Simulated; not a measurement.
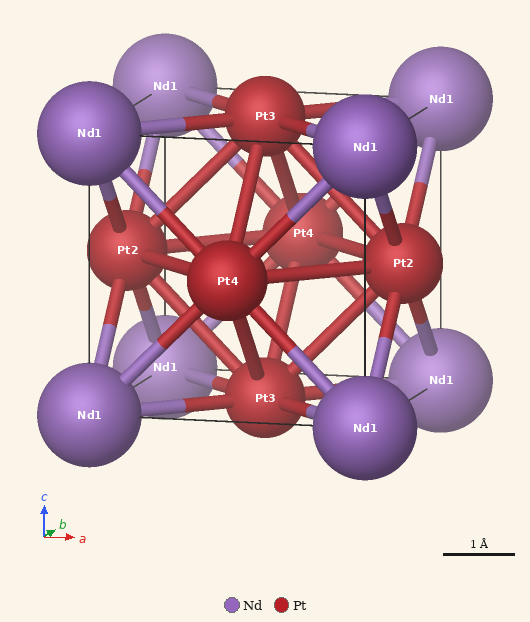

Figure 1. The structure as given in the input (ball-and-stick view of the cell of the calculation, seen slightly off an axis; atoms are numbered from 1 in the order of the input). An atom can appear more than once, as a periodic image. Near neighbours in the periodic cell (some may lie outside the picture): Nd has 12 Pt at 2.87 Å; Pt has 4 Nd at 2.87 Å and 8 Pt at 2.87 Å.

# NdPt$_{3}$: single-point calculation (part 1 of 2)

The run: single-point calculation of NdPt$_{3}$ (Pm-3m, 4 atoms in the cell). Method and program: DFT LDA+U, scalar-relativistic, plane waves, PAW, Ueff = 5 eV on Nd f, no spin polarisation.

It belongs to a series of runs on one base structure; here: no spin polarisation. Figures and captions count atoms from 1; the log counts them from 0 in places.

### Input file
```yaml
crystal:
  lattice:
    - [4.0590004577, 0.0, 0.0]
    - [0.0, 4.0590004577, 0.0]
    - [0.0, 0.0, 4.0590004577]
  atoms:
    - { symbol: Nd, position: [0.0, 0.0, 0.0] }
    - { symbol: Pt, position: [0.0, 0.5, 0.5] }
    - { symbol: Pt, position: [0.5, 0.5, 0.0] }
    - { symbol: Pt, position: [0.5, 0.0, 0.5] }
basis:
  ecutwfc: 420
  ecutrho_ratio: 4
kpoints:
  mp_grid: { grid: [8, 8, 8] }
hamiltonian:
  xc: lda
  hubbard: { sites: [{ species: Nd, l: f, u_eff: 5.0 }] }
scf:
  occupations: { method: gaussian, width: 0.05 }
output:
  forces: true
  stress: true
  eigenvalues: true
  populations: true
  hubbard: { sites: [{ species: Nd, l: f }] }
```

Hardware: 4 threads of Arm Neoverse V2, 24 GiB of memory available, shared host.

Run as:
```bash
dft run input.yaml --threads 4 --pin off --max-ram 9216MiB --backend cpu --events-out ev --progress --plain --runs-dir out
```

### Log
```
Nd: projections on atomic orbitals take those of the free atom [Kr 4d10] 4f4 5s2 5p6 5d0 6s2, of charge +0.00 (hamiltonian.pseudopotentials.projection_atoms); the dataset's partial waves leave at most 1.1e-3 of an orbital's norm unspanned inside its sphere
Pt: projections on atomic orbitals take those of the free atom [Kr 4d10 4f14] 5s2 5p6 5d9 6s1, of charge +0.00 (hamiltonian.pseudopotentials.projection_atoms); the dataset's partial waves leave at most 9.1e-5 of an orbital's norm unspanned inside its sphere
band count auto-derived: 43, from the close of a first SCF at 41 (N_el = 68.0; filled up to band 34; 41 by the electrons, moments and atoms)
Engine: dft, aarch64-unknown-linux-gnu
Pseudopotentials: kind: paw
Pseudopotential: Nd, paw, valence charge 14, recommended cutoff 420 eV (normal), Nd.paw
Pseudopotential: Pt, paw, valence charge 18, recommended cutoff 420 eV (normal), Pt.paw
Functional definition: SPW92
  exchange = slater_x
  correlation = pw_c
Crystal: 4 atoms, lattice volume = 66.874 Å³
Basis set: ecut = 420 eV, 1357 PW (Γ)
Bands: 41, of which v1, the nominal top of the filled ones, is band 34 counted from 1 (33 counted from 0)
Symmetry: 48 space group operations
Space group: Pm-3m (ITA 221), of the structure as read, at distance tolerance 4.1e-5 Å
k-points: 35 of 512
Non-local potential: Nd, projectors of the file, l = 0: 3, l = 1: 2, l = 2: 2, l = 3: 3
Non-local potential: Pt, projectors of the file, l = 0: 3, l = 1: 2, l = 2: 2, l = 3: 1
PAW form: soft (Blöchl's): semilocal exchange-correlation on the pseudo side does not see the compensation charge
PAW frozen core: Nd, regenerated for the run's functional, and the local potential with it (the file was generated under x = pbe(κ = 0.804, μ = 0.2195149727645171), c = pbe(β = 0.06672455060314922))
PAW frozen core: Pt, regenerated for the run's functional, and the local potential with it (the file was generated under x = pbe(κ = 0.804, μ = 0.2195149727645171), c = pbe(β = 0.06672455060314922))
PAW one-centre angular grid: Nd, 590 points (default); XC on 64 Gauss nodes
PAW one-centre angular grid: Pt, 590 points (default); XC on 64 Gauss nodes
Initial density: superposition of atomic densities (chi_scale 0.1, normalization cell, long waves kept (reshape's long-wave potential 0.00 eV rms))
Initial wavefunctions: pseudopotential atomic-orbital guess
Functional: x = slater, c = lda
SCF iter   1: F=—  HF=-43907.753371 eV  |F-HF|=—  |Δ(HF+E_count)|=         —  Δρ=1.10e0  dr2=1.23e3  ethr=3.10e-3  ⟨swp⟩=5.4  Hψ=4553  notcnv=0
preconditioner: auto → Kerker (q_TF=auto, 2.736 Å⁻¹)  [metal: Δε(μ)=0.009 eV  Ē_g=6.057 eV  σ=0.050 eV  W_gap=0.10  n_scr=26 (ndim 8)  ℏωp=29.4 eV  f_vac=0.000  D(μ)=10.49/eV (n_scr^D=170)]
SCF iter   2: F=—  HF=-44070.928499 eV  |F-HF|=—  |Δ(HF+E_count)|=    1.63e2  Δρ=7.12e-1  dr2=4.41e2  ethr=3.10e-3  ⟨swp⟩=9.3  Hψ=6846  notcnv=0  defer=67
SCF iter   3: F=—  HF=-43957.162617 eV  |F-HF|=—  |Δ(HF+E_count)|=    1.14e2  Δρ=5.37e-1  dr2=2.26e2  ethr=3.10e-3  ⟨swp⟩=6.6  Hψ=4954  notcnv=0  defer=69
SCF iter   4: F=—  HF=-43885.386133 eV  |F-HF|=—  |Δ(HF+E_count)|=    7.18e1  Δρ=3.37e-1  dr2=8.14e1  ethr=3.10e-3  ⟨swp⟩=6.5  Hψ=4619  notcnv=0  defer=85
SCF iter   5: F=—  HF=-44130.630985 eV  |F-HF|=—  |Δ(HF+E_count)|=    2.45e2  Δρ=1.52e0  dr2=1.96e3  ethr=3.10e-3  ⟨swp⟩=6.1  Hψ=4861  notcnv=0  defer=52  recentre
SCF iter   6: F=—  HF=-43874.931745 eV  |F-HF|=—  |Δ(HF+E_count)|=    2.56e2  Δρ=2.70e-2  dr2=3.90e-1  ethr=3.10e-3  ⟨swp⟩=7.1  Hψ=6624  notcnv=0  defer=52
SCF iter   7: F=—  HF=-43882.113249 eV  |F-HF|=—  |Δ(HF+E_count)|=    7.18e0  Δρ=7.52e-1  dr2=4.93e2  ethr=5.73e-4  ⟨swp⟩=7.4  Hψ=4463  notcnv=0  defer=6  recentre
SCF iter   8: F=—  HF=-43875.116139 eV  |F-HF|=—  |Δ(HF+E_count)|=    7.00e0  Δρ=6.15e-2  dr2=3.24e0  ethr=5.73e-4  ⟨swp⟩=4.9  Hψ=3259  notcnv=0  defer=30
SCF iter   9: F=—  HF=-43875.932264 eV  |F-HF|=—  |Δ(HF+E_count)|=   8.16e-1  Δρ=1.46e-1  dr2=1.83e1  ethr=5.73e-4  ⟨swp⟩=2.3  Hψ=1892  notcnv=0  defer=28  recentre
SCF iter  10: F=—  HF=-43885.731554 eV  |F-HF|=—  |Δ(HF+E_count)|=    9.80e0  Δρ=8.68e-1  dr2=6.49e2  ethr=5.73e-4  ⟨swp⟩=4.6  Hψ=3221  notcnv=0  defer=28
SCF iter  11: F=—  HF=-43886.447212 eV  |F-HF|=—  |Δ(HF+E_count)|=   7.16e-1  Δρ=8.30e-1  dr2=5.93e2  ethr=5.73e-4  ⟨swp⟩=2.6  Hψ=2723  notcnv=0  defer=29
SCF iter  12: F=—  HF=-43876.071592 eV  |F-HF|=—  |Δ(HF+E_count)|=    1.04e1  Δρ=3.29e-2  dr2=6.99e-1  ethr=5.73e-4  ⟨swp⟩=7.2  Hψ=4219  notcnv=0  defer=30
SCF iter  13: F=—  HF=-43876.218883 eV  |F-HF|=—  |Δ(HF+E_count)|=   1.47e-1  Δρ=4.69e-2  dr2=1.88e0  ethr=5.73e-4  ⟨swp⟩=5.2  Hψ=2477  notcnv=0  defer=55  recentre
SCF iter  14: F=—  HF=-43876.248774 eV  |F-HF|=—  |Δ(HF+E_count)|=   2.99e-2  Δρ=3.96e-2  dr2=1.34e0  ethr=5.73e-4  ⟨swp⟩=5.3  Hψ=2116  notcnv=0  defer=49
SCF iter  15: F=—  HF=-43876.222638 eV  |F-HF|=—  |Δ(HF+E_count)|=   2.61e-2  Δρ=2.01e-2  dr2=3.30e-1  ethr=5.73e-4  ⟨swp⟩=4.1  Hψ=1812  notcnv=0  defer=44
SCF iter  16: F=—  HF=-43876.226351 eV  |F-HF|=—  |Δ(HF+E_count)|=   3.71e-3  Δρ=9.24e-3  dr2=6.94e-2  ethr=4.86e-4  ⟨swp⟩=4.1  Hψ=1970  notcnv=0  defer=51
SCF iter  17: F=—  HF=-43876.224329 eV  |F-HF|=—  |Δ(HF+E_count)|=   2.02e-3  Δρ=4.70e-3  dr2=1.88e-2  ethr=1.02e-4  ⟨swp⟩=3.2  Hψ=1759  notcnv=0  defer=48
SCF iter  18: F=—  HF=-43876.223626 eV  |F-HF|=—  |Δ(HF+E_count)|=   7.03e-4  Δρ=1.86e-3  dr2=3.12e-3  ethr=2.77e-5  ⟨swp⟩=3.2  Hψ=1695  notcnv=0  defer=43
SCF iter  19: F=—  HF=-43876.223483 eV  |F-HF|=—  |Δ(HF+E_count)|=   1.43e-4  Δρ=7.76e-4  dr2=4.36e-4  ethr=4.59e-6  ⟨swp⟩=1.9  Hψ=1544  notcnv=0  defer=41
SCF iter  20: F=—  HF=-43876.223939 eV  |F-HF|=—  |Δ(HF+E_count)|=   4.55e-4  Δρ=1.49e-3  dr2=1.77e-3  ethr=6.42e-7  ⟨swp⟩=2.1  Hψ=1660  notcnv=0  defer=40  recentre
SCF iter  21: F=—  HF=-43876.223813 eV  |F-HF|=—  |Δ(HF+E_count)|=   1.26e-4  Δρ=5.23e-4  dr2=2.19e-4  ethr=6.42e-7  ⟨swp⟩=1.5  Hψ=1464  notcnv=0  defer=38
SCF iter  22: F=—  HF=-43876.223894 eV  |F-HF|=—  |Δ(HF+E_count)|=   8.11e-5  Δρ=1.09e-4  dr2=1.02e-5  ethr=3.23e-7  ⟨swp⟩=1.5  Hψ=1492  notcnv=0  defer=38
SCF iter  23: F=—  HF=-43876.223890 eV  |F-HF|=—  |Δ(HF+E_count)|=   3.88e-6  Δρ=1.44e-5  dr2=1.52e-7  ethr=1.50e-8  ⟨swp⟩=2.3  Hψ=1790  notcnv=0  defer=38
SCF iter  24: F=-43876.223890 eV  HF=-43876.223890 eV  |F-HF|=8.45e-8  |Δ(HF+E_count)|=   1.02e-7  Δρ=8.79e-6  dr2=8.22e-8  ethr=1.47e-10  ⟨swp⟩=12.1  Hψ=7833  notcnv=0
SCF 1, on 41 bands, converged in 24 iterations: F = -43876.223890 eV; the run's SCF on all bands comes behind
  greatest PAW one-centre occupation: 1.000 electrons in one spin orbital (limit 2), on the Pt atom at site 1 (counted from 0), in its partial waves of l = 0
The result of the SCF on 41 bands, without a stress, told ahead of the SCF on all bands, whose result is the run's:
SCF converged after 24 iterations
Free energy (F): -43876.223890 eV
Harris-Foulkes:  -43876.223890 eV  (|F-HF|=8.45e-8)
Internal energy: -43876.201159 eV  (E = F + TS)
E sigma→0 (E₀):  -43876.212525 eV
Entropy (-TS):   -0.022731 eV (-5.683 meV/atom)
Fermi energy:    21.659126 eV
--- Per-component energies (eV) ---
  E_band       = -356.619277
  E_kinetic    = 2300.356994
  E_local      = -5221.397261  (includes V_loc(G=0)·N_el)
  E_nonlocal   = 654.904885
  E_hartree    = 1990.315247
  E_xc         = -1015.619075
  E_vxc        = -1165.256961  (∫ρ·V_xc dr)
  E_hubbard    = 4.132635  (on-site DFT+U / exact-exchange correction)
  E_vhub       = 0.124179  (the Hubbard potential's part of the band-sum identity)
  E_paw        = -33141.727920  (= ΣΔE_a)
  E_vpaw       = -905.986520  (= ΣTr[D̂ρ^β])
  E_aug_tail   = 0.000590  (compensation charges beyond the density's cutoff)
  E_ewald      = -9449.270273
  E_core_change = 2.103018  (= ΣΔE_core)
  E_smearing   = -0.022731  (= −TS)
  E_closure    = 0.000000  (closes the sum)
  Σ components = -43876.223890   (vs F -43876.223890, Δ=0.00e0)
--- Forces (eV/Å), atoms counted from 1 ---
  atom   1  Nd     0.00000000     0.00000000    -0.00000000
  atom   2  Pt     0.00000000     0.00000000     0.00000000
  atom   3  Pt    -0.00000000    -0.00000000     0.00000000
  atom   4  Pt    -0.00000000    -0.00000000    -0.00000000
  max |Σ_I F_I| component: 7.10e-29 eV/Å
--- Band table (eV; the first three rows and the last of 35) ---
  k-point 0: bands = ["-76.7385", "-76.7186", "-76.7186", "-30.9699", "-30.9699", "-30.9699", "-30.8574", "-30.8574", "-30.8574", "-30.7428", "-30.7428", "-30.7428", "-15.0206", "3.7579", "3.7579", "3.7579", "13.2215", "15.3347", "15.3347", "15.9204", "15.9204", "15.9204", "16.0025", "18.6591", "18.6591", "18.6591", "20.3856", "20.3856", "21.3042", "21.3891", "21.3891", "21.3891", "21.8195", "21.8195", "21.8195", "23.6933", "23.6933", "23.6933", "24.0122", "25.2186", "25.2186"]
  k-point 1: bands = ["-76.7377", "-76.7192", "-76.7186", "-30.9655", "-30.9655", "-30.9627", "-30.8587", "-30.8587", "-30.8577", "-30.7513", "-30.7463", "-30.7463", "-15.0156", "3.6737", "3.7459", "3.7459", "13.4559", "15.4940", "15.5052", "15.9932", "16.0693", "16.0693", "16.1422", "18.5424", "18.7423", "18.7423", "20.2497", "20.3322", "21.0638", "21.2631", "21.2631", "21.4492", "21.4492", "21.5383", "21.8201", "23.1512", "23.7674", "23.7674", "24.0308", "24.1535", "25.2845"]
```

The LDA+U single point behind this (4 atoms in its input) needed 6.4 s of wall time on 4 threads of Arm Neoverse V2. The machine was shared, so the time is rough. The program was a development build.
